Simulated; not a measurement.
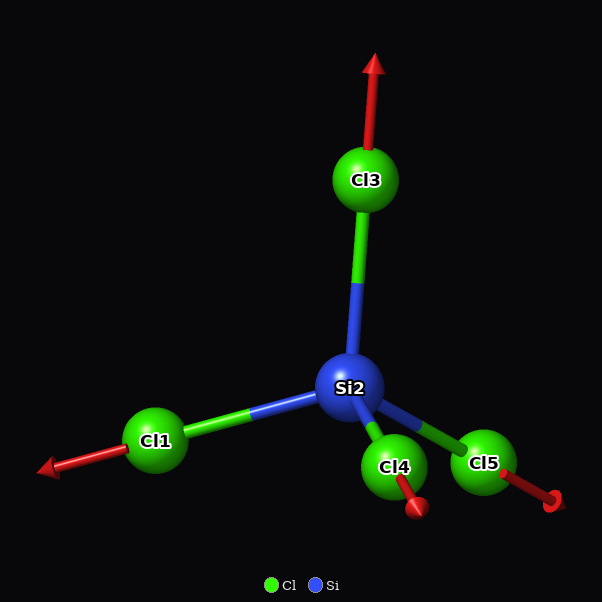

The arrows show one normal mode. Harmonic vibrations computed with RKS PBE0-D4/def2-TZVP at a stationary point of the same level.

Q: Describe the motion.

A: Mostly in-phase stretching of 4 Cl–Si bonds.

Q: At what wavenumber does it lie?

A: 422 cm⁻¹; it is mode 6 of 9 counted from the lowest.

The PBE0-D4/def2-TZVP vibrational analysis behind this (5 atoms in its input) took 39 s of wall time on 8 threads of Arm Neoverse V2. The host was shared, and the program was a development build.
